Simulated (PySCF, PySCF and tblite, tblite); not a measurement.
# C5H3ClOS: a path driven as rotation about a bond, and NMR exchange

Aim: the barrier and rate of rotation about a bond in C5H3ClOS (`O=Cc1cc(Cl)cs1`), and what it does to NMR lines.

Programs: PySCF 2.14.0 with density-fitted response routines of our own, and tblite 0.8.0. All values are computed, except where a source is named. Atoms count from 0 throughout.

## 1. The starting structure

11 atoms, charge 0, multiplicity 1; geometry from: force field or distance geometry start.

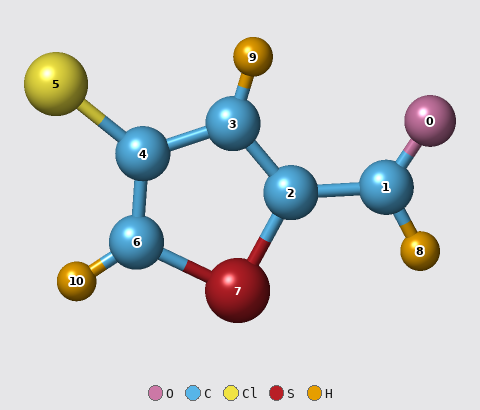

The starting geometry (oxygen pink, carbon blue, chlorine yellow, sulfur red, hydrogen amber), atoms numbered.

## 2. GFN2-xTB relaxation, start minimum

The job: settings as JSON, then the geometry in Å.

```
{"job": {"xc": "GFN2-xTB", "basis": "xTB", "kind": "relax"}, "charge": 0, "multiplicity": 1}
O      1.367500     1.106600    -2.414900
C      1.618600     0.502500    -1.391100
C      0.657200     0.105400    -0.386400
C     -0.714900     0.341300    -0.407700
C     -1.352600    -0.200900     0.762200
Cl    -3.038100    -0.077400     1.022200
C     -0.458900    -0.808200     1.601300
S      1.149500    -0.736000     1.011900
H      2.675300     0.211600    -1.172600
H     -1.225600     0.856500    -1.197300
H     -0.672500    -1.298800     2.546400
```

Run with:

```console
$ OMP_NUM_THREADS=1 python ens_run.py task.json out
```

One launch serves the whole session.

The log of the run:

```text
step      E/eV     max force
  0    -654.64412    1.372
  1    -654.68488    0.919
  2    -654.69537    0.465
  3    -654.69839    0.287
  4    -654.70032    0.125
  5    -654.70192    0.089
  6    -654.70225    0.070
  7    -654.70269    0.047
  8    -654.70286    0.031
  9    -654.70298    0.025
 10    -654.70304    0.024
 11    -654.70307    0.019
 12    -654.70310    0.017
 13    -654.70312    0.020
 14    -654.70314    0.019
 15    -654.70316    0.012
 16    -654.70316    0.006
 17    -654.70317    0.002
```

Relaxing gained 0.059 eV and moved the atoms by 0.02 Å on average (rms).

## 3. Relaxed scan, rotation

The job: settings as JSON, then the geometry in Å.

```
{"job": {"xc": "GFN2-xTB", "basis": "xTB", "coordinate": [["t", [3, 2, 1, 0], 0.25], ["t", [3, 2, 1, 8], 0.25], ["t", [7, 2, 1, 0], 0.25], ["t", [7, 2, 1, 8], 0.25]], "kind": "drive"}, "charge": 0, "multiplicity": 1}
O      1.354676     1.107370    -2.412493
C      1.619344     0.509286    -1.401041
C      0.650305     0.114493    -0.396666
C     -0.706094     0.334599    -0.401061
C     -1.332545    -0.194177     0.740809
Cl    -3.019602    -0.087381     1.035944
C     -0.460172    -0.807062     1.599281
S      1.145720    -0.748089     1.025798
H      2.654905     0.205971    -1.154900
H     -1.214602     0.852291    -1.193262
H     -0.686509    -1.284629     2.531628
```

The log of the run:

```text
point  coordinate     E/eV
  0     14.600     -654.68340
  1     29.400     -654.62789
  2     44.300     -654.54784
  3     59.300     -654.46133
  4     74.600     -654.39257
  5     90.000     -654.36300
  6    105.400     -654.38403
  7    120.700     -654.44847
  8    135.800     -654.53321
  9    150.600     -654.61369
 10    165.400     -654.66990
 11    180.000     -654.68981
```

Hardware: 1 thread of Intel Xeon at 2.50GHz, shared host.

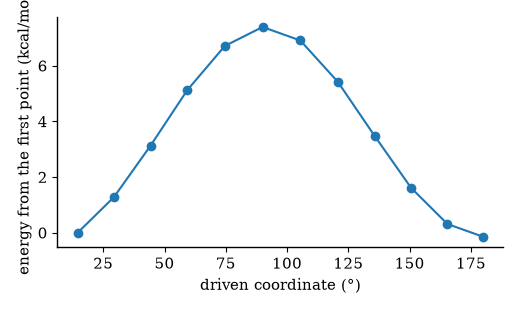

Energy along the scan.

## 4. Nudged elastic band, leg 1

The job, as its differences from that of step 3:

```diff
@@ -1,2 +1,2 @@
-{"job": {"xc": "GFN2-xTB", "basis": "xTB", "coordinate": [["t", [3, 2, 1, 0], 0.25], ["t", [3, 2, 1, 8], 0.25], ["t", [7, 2, 1, 0], 0.25], ["t", [7, 2, 1, 8], 0.25]], "kind": "drive"}, "charge": 0, "multiplicity": 1}
+{"job": {"xc": "GFN2-xTB", "basis": "xTB", "kind": "neb"}, "charge": 0, "multiplicity": 1}
 O      1.354676     1.107370    -2.412493
```

The log of the run:

```text
image   E - E0 / eV
  0       0.0000
  1       0.0752
  2       0.2457
  3       0.3407
  4       0.2512
  5       0.0856
  6       0.0132
```

Hardware: 1 thread of Intel Xeon at 2.50GHz, shared host.

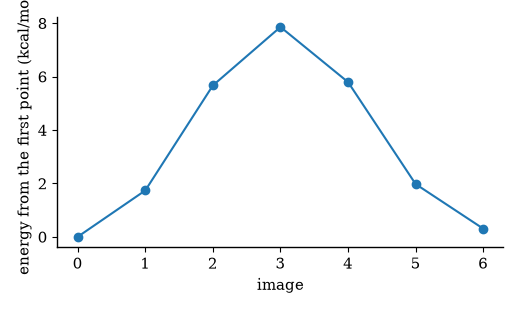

Energy along the band.

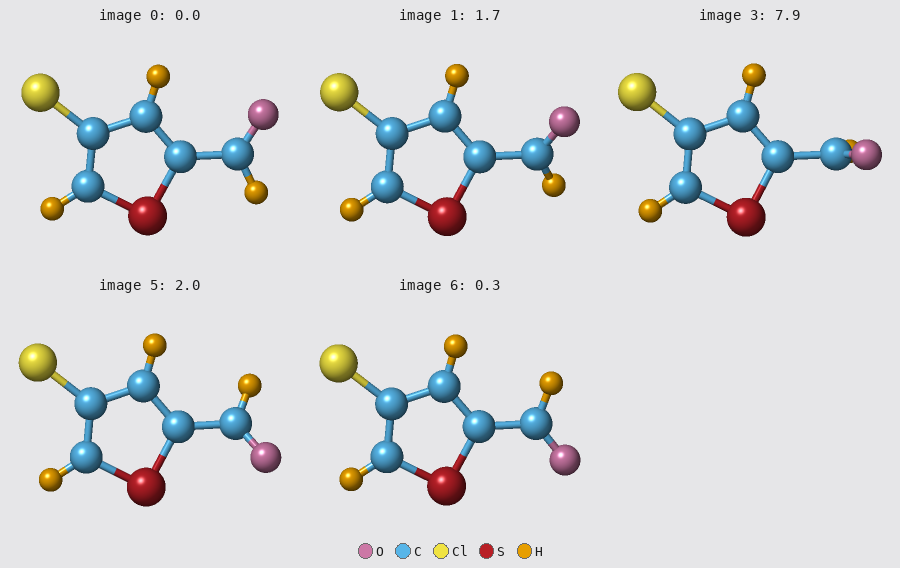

Images along the band, with energies in kcal/mol.

## 5. Saddle search, leg 1

The job: settings as JSON, then the geometry in Å.

```
{"job": {"xc": "GFN2-xTB", "basis": "xTB", "kind": "saddle"}, "charge": 0, "multiplicity": 1}
O      2.107736     1.624664    -1.559527
C      1.630978     0.539264    -1.408304
C      0.639138     0.170945    -0.370741
C     -0.718286     0.180861    -0.461523
C     -1.337508    -0.279766     0.728149
Cl    -3.039125    -0.372019     0.920187
C     -0.449538    -0.635827     1.693569
S      1.170882    -0.403390     1.174928
H      1.910480    -0.313475    -2.061623
H     -1.263435     0.506429    -1.328512
H     -0.651322    -1.017686     2.673397
```

The log of the run:

```text
step      E/eV     max force
  0    -654.36251   0.0442
  1    -654.36302   0.0121
  2    -654.36302   0.0000
lowest wavenumbers (cm-1): -162.7 114.6 155.6 212.5 280.2 346.6
```

Point group C1; 1 imaginary mode, 163i cm⁻¹, carried by O0, H8, C1. Steps downhill from it reached both ends.

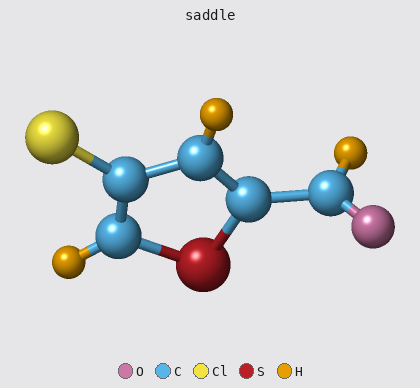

The saddle point.

## 6. Shieldings, start: PBE/pcSseg-1 in water

The job: settings as JSON, then the geometry in Å.

```
{"job": {"kind": "nmr", "xc": "PBE", "basis": "pcSseg-1", "solvent": "water", "pop": false}, "charge": 0, "multiplicity": 1}
O      1.354676     1.107370    -2.412493
C      1.619344     0.509286    -1.401041
C      0.650305     0.114493    -0.396666
C     -0.706094     0.334599    -0.401061
C     -1.332545    -0.194177     0.740809
Cl    -3.019602    -0.087381     1.035944
C     -0.460172    -0.807062     1.599281
S      1.145720    -0.748089     1.025798
H      2.654905     0.205971    -1.154900
H     -1.214602     0.852291    -1.193262
H     -0.686509    -1.284629     2.531628
```

The log of the run:

```text
coarse grid: 11624 points
cycle   1  E = -1124.9976803795  dE =  1.387e+00  |g| = 8.327e-01  |ddm| = 3.753e+00
cycle   2  E = -1124.0083005671  dE =  9.894e-01  |g| = 2.209e+00  |ddm| = 5.387e+00
cycle   3  E = -1125.1090316585  dE = -1.101e+00  |g| = 3.146e-01  |ddm| = 4.875e+00
cycle   4  E = -1125.1229554482  dE = -1.392e-02  |g| = 2.051e-01  |ddm| = 5.404e-01
cycle   5  E = -1125.1329048250  dE = -9.949e-03  |g| = 6.765e-02  |ddm| = 2.708e-01
cycle   6  E = -1125.1339506684  dE = -1.046e-03  |g| = 2.776e-02  |ddm| = 9.314e-02
cycle   7  E = -1125.1341485924  dE = -1.979e-04  |g| = 7.326e-03  |ddm| = 3.174e-02
cycle   8  E = -1125.1341588745  dE = -1.028e-05  |g| = 2.908e-03  |ddm| = 8.834e-03
cycle   9  E = -1125.1341611271  dE = -2.253e-06  |g| = 9.030e-04  |ddm| = 3.737e-03
final grid: 106856 points
cycle  10  E = -1125.2138903381  dE =  3.448e-05  |g| = 2.118e-02  |ddm| = 4.166e-02
cycle  11  E = -1125.2132910350  dE =  5.993e-04  |g| = 5.597e-02  |ddm| = 7.803e-02
cycle  12  E = -1125.2139849086  dE = -6.939e-04  |g| = 5.168e-03  |ddm| = 6.213e-02
cycle  13  E = -1125.2139902574  dE = -5.349e-06  |g| = 1.264e-03  |ddm| = 7.260e-03
cycle  14  E = -1125.2139906517  dE = -3.944e-07  |g| = 4.737e-04  |ddm| = 1.822e-03
cycle  15  E = -1125.2139907037  dE = -5.197e-08  |g| = 1.100e-04  |ddm| = 4.294e-04
cycle  16  E = -1125.2139907066  dE = -2.923e-09  |g| = 2.588e-05  |ddm| = 1.125e-04
cycle  17  E = -1125.2139907068  dE = -1.537e-10  |g| = 8.578e-06  |ddm| = 3.952e-05
converged SCF energy = -1125.2139907068

GIAO shielding tensors (ppm)
atom      isotropic    diamagn.    paramagn.     s11        s22        s33       span
  0 O     -250.640     401.236    -651.877   -791.608   -318.934    358.621   1150.229
  1 C       -1.002     240.167    -241.169    -79.703    -12.437     89.135    168.838
  2 C       33.464     267.582    -234.118    -31.260     18.878    112.776    144.036
  3 C       49.502     247.441    -197.939    -16.747     19.363    145.889    162.636
  4 C       44.924     255.297    -210.373    -22.496     58.565     98.704    121.201
  5 Cl     727.011    1145.753    -418.742    490.927    691.923    998.183    507.256
  6 C       42.830     255.485    -212.655    -38.692     33.959    133.224    171.916
  7 S      230.124    1056.522    -826.399    122.212    168.064    400.095    277.883
  8 H       21.791      26.165      -4.373     18.021     21.689     25.665      7.643
  9 H       23.649      31.823      -8.174     19.829     24.364     26.753      6.924
 10 H       23.919      30.219      -6.299     20.511     24.884     26.364      5.853
```

Wall time 31 s (1 thread of Intel Xeon at 2.50GHz, shared host); peak memory 0.66 GiB.

Key values: HOMO -6.20 eV, LUMO -3.00 eV; dipole 4.03 D.

(Continued in part 2 of 2.)
